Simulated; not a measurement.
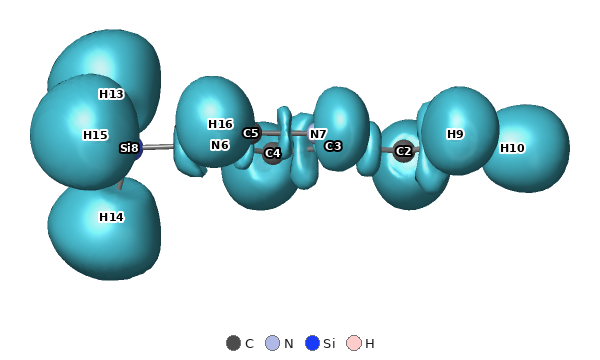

The picture shows: C$_{5}$H$_{8}$N$_{2}$Si (SMILES C=Cc1cn([SiH3])cn1). Isosurface of the ELF at 0.85 (cyan), seen from one side. Core shells and regions of very low density are left out.

Geometry: B3LYP-D3(BJ)/def2-SVP.

Method: isolated molecule in a Gaussian basis; Kohn-Sham density functional theory, functional PBE0.

```yaml
atoms:
  - { symbol: C, position_ang: [-1.3175, 2.3397, 3.9505] }
  - { symbol: C, position_ang: [-0.3193, 2.1075, 3.0862] }
  - { symbol: C, position_ang: [0.0149, 0.7943, 2.5481] }
  - { symbol: C, position_ang: [1.0240, 0.4770, 1.6582] }
  - { symbol: C, position_ang: [-0.1077, -1.3267, 2.2213] }
  - { symbol: N, position_ang: [0.9522, -0.8936, 1.4410] }
  - { symbol: N, position_ang: [-0.6778, -0.3580, 2.8830] }
  - { symbol: Si, position_ang: [1.9927, -1.8837, 0.3906] }
  - { symbol: H, position_ang: [-1.9474, 1.5183, 4.3010] }
  - { symbol: H, position_ang: [-1.5242, 3.3457, 4.3225] }
  - { symbol: H, position_ang: [0.3088, 2.9348, 2.7384] }
  - { symbol: H, position_ang: [1.7705, 1.1021, 1.1730] }
  - { symbol: H, position_ang: [1.8857, -1.4052, -1.0131] }
  - { symbol: H, position_ang: [3.4046, -1.7807, 0.8451] }
  - { symbol: H, position_ang: [1.4873, -3.2732, 0.5230] }
  - { symbol: H, position_ang: [-0.4010, -2.3771, 2.2497] }
```

> What do the ELF domains correspond to?

The surface consists of three regions between bonded C–C atoms (shared pairs), four regions between bonded C–N atoms (shared pairs), one region between bonded N–Si atoms (shared pairs), eight regions around hydrogen nuclei and one lobe on N, pointing away from the bonds (lone pairs).

Values along some short contacts:
C–N (1.30 Å): the ELF peaks at about 0.90 between the atoms; a covalent bond. C–C (1.34 Å): the ELF peaks at about 0.95 between the atoms: a multiple bond.

Time and hardware: the run behind this (16 atoms in its input) took 7.8 s of wall time on 4 threads of Arm Neoverse V1. Launch command: `dft run input.yaml --threads 4 --pin off --max-ram 7830MiB --events-out events.jsonl --progress --plain --runs-dir runs`. The host was shared, so the time is rough. The program was a development build.
